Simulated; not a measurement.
# H4OSi···CH4: what the fields show

Input file:

```
crystal:
  periodic: [false, false, false]
  atoms:
    - { symbol: Si, position_ang: [-0.402946, 0.274606, -0.380357] }
    - { symbol: C, position_ang: [-0.140489, -0.261791, 2.654736] }
    - { symbol: H, position_ang: [-0.275342, -0.537732, 3.695987] }
    - { symbol: H, position_ang: [0.333099, -1.087071, 2.140284] }
    - { symbol: H, position_ang: [0.491398, 0.616626, 2.608511] }
    - { symbol: H, position_ang: [0.488366, 1.240566, 0.261411] }
    - { symbol: H, position_ang: [-0.454453, 0.570399, -1.827467] }
    - { symbol: H, position_ang: [0.117612, -1.09212, -0.240584] }
    - { symbol: O, position_ang: [-1.947121, 0.439284, 0.223003] }
    - { symbol: H, position_ang: [-2.655848, 0.225076, -0.364944] }
    - { symbol: H, position_ang: [-1.118778, -0.035842, 2.221722] }
basis:
  gaussian: { orbitals: "6-31G*" }
hamiltonian:
  xc: hf
relax:
  f_tol: 0.03
  max_steps: 50
output:
  orbitals: {}
```

Launched as:

```sh
dft run input.yaml --threads 1 --pin off --max-ram 2048MiB --backend cpu --events-out ev --progress --plain --runs-dir out
```

The fields are those of the run's last geometry, not of the input's.

All numbers below come from RHF/6-31G*.

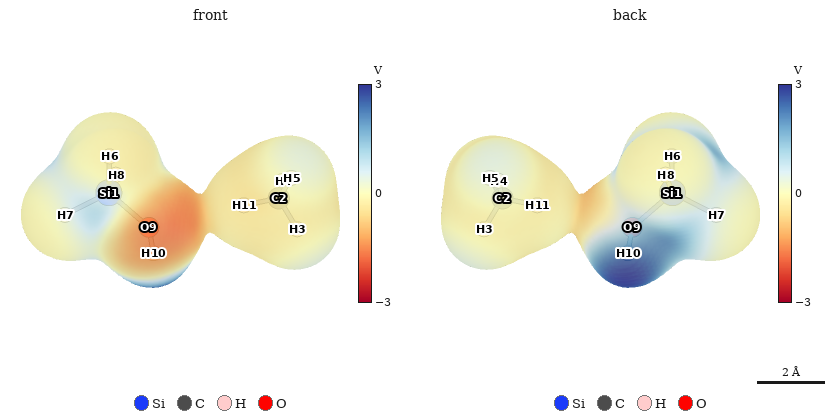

Figure 1. The molecular electrostatic potential painted on the density surface at 0.002 e/bohr³, seen from the front and from behind; red is negative and blue positive.

Describe the electrostatic potential map.

Answer. The most negative region (about −1.6 V) lies over O9, the most positive (about +2.9 V) over H10. O9 is a likely acceptor of a hydrogen bond.

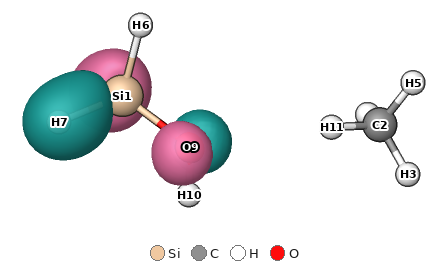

Figure 2. The HOMO at ±0.2 Å⁻³ᐟ² (teal and pink are the two phases), seen at a tilt.

What is the character of this orbital?

Answer. It lies mainly on Si1 (about 30 %), O9 (about 25 %), H7 (about 20 %) and H8 (about 20 %). Its energy is −12.39 eV.

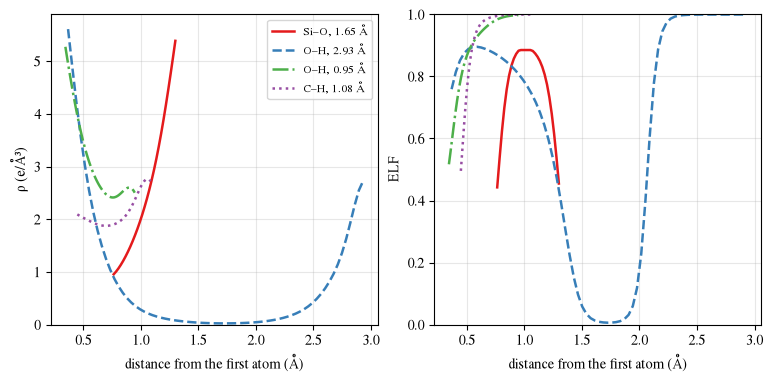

Figure 3. Electron density and electron localisation function along straight lines between neighbouring atoms. The curves leave out the atomic cores.

Compare the contacts.

Answer. Si–O (1.65 Å): ρ is about 1.1 e/Å³ halfway; the ELF peaks at about 0.90 between the atoms: a shared but strongly polarised pair.
O9···H11 (2.93 Å): the density falls to about 0.02 e/Å³ on the way; the ELF dips to about 0 between them (a weak contact between the two molecules).
O–H (0.95 Å): ρ at the midpoint is about 3.7 e/Å³; the ELF climbs to about 1 towards the hydrogen, as it does in any bond to H (an ordinary covalent bond to hydrogen).
C–H (1.08 Å): the density is about 2 e/Å³ at the midpoint; the ELF climbs to about 1 towards the hydrogen; an ordinary covalent bond to hydrogen.

Timing: the run behind this (11 atoms in its input) took 22 s (wall time) on one thread of Intel Xeon 6975P-C (Granite Rapids), with a peak memory of 0.14 GiB. The host was shared with other jobs. The program was a development build.
